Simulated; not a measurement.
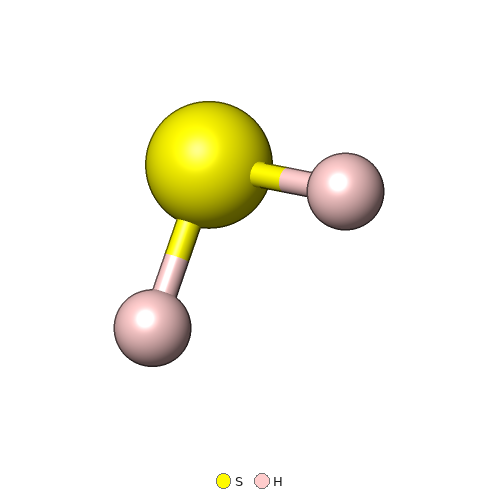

The computed structure is the end point of a PBE0-D4/def2-TZVP optimisation. Level of theory: RKS PBE0-D4/def2-TZVPP.

What does the calculation give?

The species is H2S.
- HOMO energy (Kohn–Sham orbital): −7.49 eV
- LUMO energy (Kohn–Sham orbital): 0.60 eV
- HOMO–LUMO gap: 8.09 eV

Time and hardware: the PBE0-D4/def2-TZVPP run behind this (3 atoms in its input) took 0.35 s of wall time on 2 threads (processor not recorded). The program was a development build.
